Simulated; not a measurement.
## Electronic structure of C$_{2}$H$_{8}$OSi···HCl in real space

Input file:

```
crystal:
  periodic: [false, false, false]
  atoms:
    - { symbol: Si, position_ang: [-0.2868, 0.4131, -0.104] }
    - { symbol: O, position_ang: [1.084, 0.5375, 1.4382] }
    - { symbol: C, position_ang: [-1.1225, -1.0291, 0.8449] }
    - { symbol: C, position_ang: [0.3934, -0.4051, -1.6772] }
    - { symbol: H, position_ang: [-1.2775, 1.4849, -0.0472] }
    - { symbol: H, position_ang: [1.6495, 1.5003, 0.8352] }
    - { symbol: Cl, position_ang: [1.2028, 2.3426, -0.6343] }
    - { symbol: H, position_ang: [0.6708, 0.8994, 2.2214] }
    - { symbol: H, position_ang: [-1.938, -1.4502, 0.2649] }
    - { symbol: H, position_ang: [-0.4244, -1.8348, 1.0547] }
    - { symbol: H, position_ang: [-1.5405, -0.7113, 1.7963] }
    - { symbol: H, position_ang: [-0.3341, -1.1105, -2.0682] }
    - { symbol: H, position_ang: [0.6153, 0.3163, -2.4569] }
    - { symbol: H, position_ang: [1.3079, -0.953, -1.4676] }
basis:
  gaussian: { orbitals: "6-31G*" }
hamiltonian:
  xc: r2scan
  dispersion: d4
relax:
  f_tol: 0.15
  max_steps: 25
  restrain:
    - { distance: [0, 6], at: 3.43, k: 30.0 }
    - { distance: [5, 1], at: 2.27, k: 30.0 }
    - { distance: [0, 1], at: 1.77, k: 30.0 }
    - { distance: [5, 6], at: 1.33, k: 30.0 }
output:
  orbitals: {}
```

Run with:

```sh
dft run input.yaml --threads 2 --pin off --max-ram 3072MiB --backend cpu --events-out ev --progress --plain --runs-dir out
```

The fields are those of the run's last geometry, not of the input's.

Not at a stationary point (largest force 1.0 eV/Å).

All numbers below come from RKS r2SCAN-D4/6-31G* in the program.

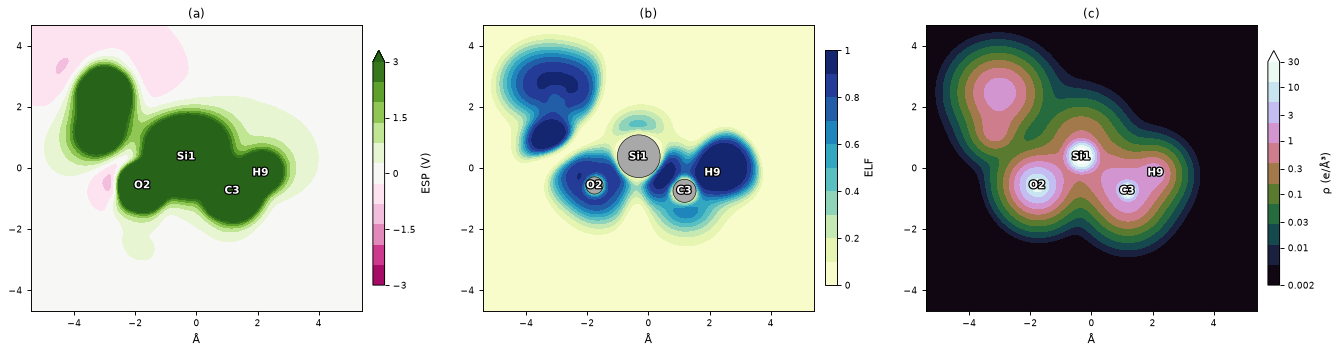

Figure 1. (a) electrostatic potential; (b) electron localisation function; (c) electron density on the plane of atoms O2, Si1 and C3. Grey discs cover the atomic cores in the ELF map.

What does the map show?

- Atoms in the plane: Si, O, C and H.
- Si–O (1.74 Å): the density is about 0.94 e/Å³ at the midpoint; the ELF peaks at about 0.85 between the atoms, as expected for a polar covalent bond.
- C–Si (1.88 Å): ρ at the midpoint is about 0.96 e/Å³; the ELF peaks at about 0.95 between the atoms, as expected for a covalent bond.
- C–H (1.10 Å): the density is about 1.9 e/Å³ at the midpoint; the ELF climbs to about 1 towards the hydrogen, as it does in any bond to H; a covalent bond by its length.
- The ELF also peaks beside O2 and Cl7, away from the bonds: lone-pair regions.
- Outside the dense part of the complex the potential is most negative (−1.0 V) near O2.

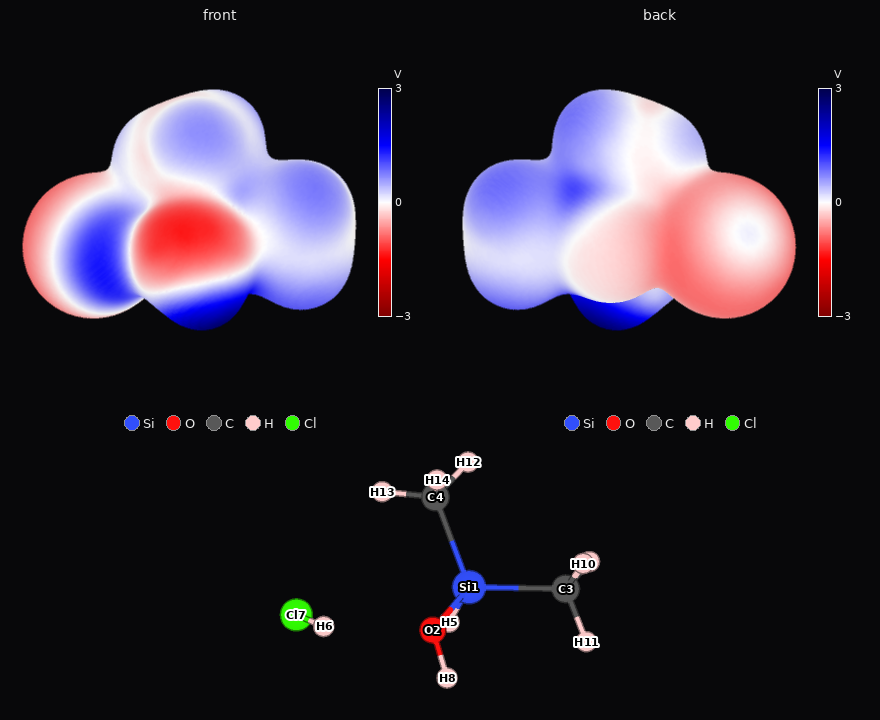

Figure 2. The molecular electrostatic potential painted on the density surface at 0.002 e/bohr³, seen from the front and from behind; the colour scale runs from red (negative) to blue (positive). The bare structure is drawn below in the same view.

Describe the electrostatic potential map.

The most negative region (about −1.3 V) lies over O2, the most positive (about +2.7 V) over H8. O2 is a likely acceptor of a hydrogen bond.

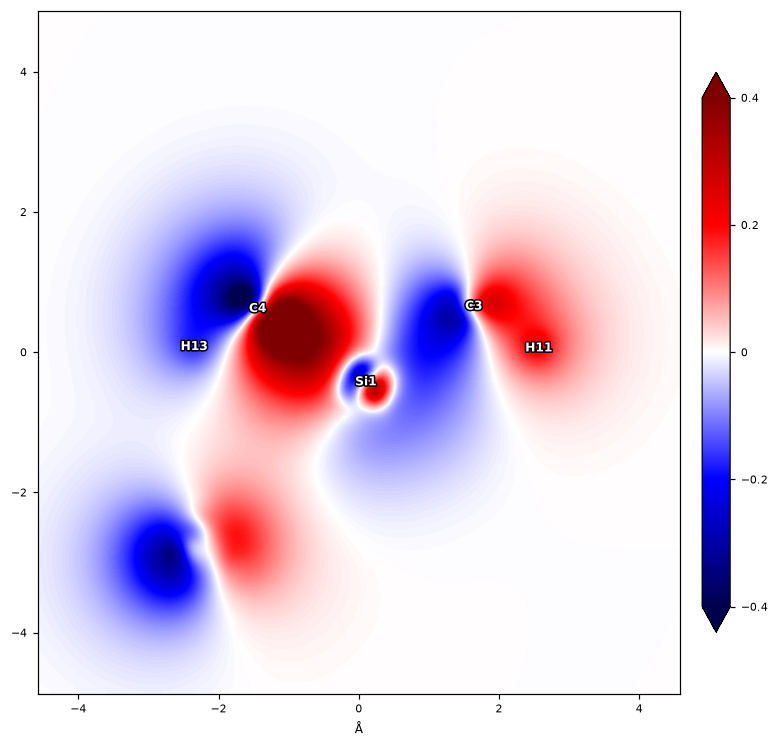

Figure 3. The HOMO−1 on the plane of atoms Si1, C3 and H11 (values in Å⁻³ᐟ²; the overall sign is arbitrary).

Where does this orbital lie, and at what energy?

It lies mainly on C4 (about 25 %), Si1 (about 20 %), Cl7 (about 15 %), O2 (about 10 %), H5 (about 10 %) and C3 (about 5 %). Its energy is −7.62 eV.

Timing: the r2SCAN-D4/6-31G* relaxation behind this (14 atoms in its input) took 31 s of wall time on 2 threads of AMD EPYC 9R14 (Zen 4), with a peak memory of 0.2 GiB. The host was shared, and the program was a development build.
